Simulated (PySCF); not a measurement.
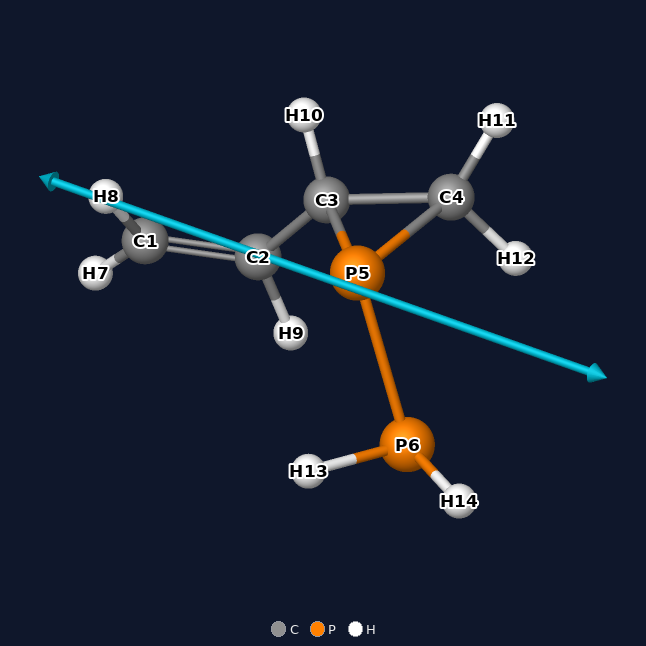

The double arrow shows the direction of the transition dipole to excited singlet state 2 (its length means nothing). Geometry: a distorted geometry made from a computed GFN2-xTB structure, not a minimum. Method: TDDFT PBE0/def2-SVPD, vertical, gas phase, core orbitals frozen in the response (PySCF 2.14.0).

> How is the transition polarised?

Close to the long direction C1···P6.

> Give its energy, strength and character.

4.79 eV (259 nm), oscillator strength 0.091, mainly HOMO → LUMO+1 (weight 0.67); transition dipole 2.24 D.

Cost: the TDDFT PBE0/def2-SVPD run behind this (14 atoms in its input) took 66 s of wall time on one thread (processor not recorded).
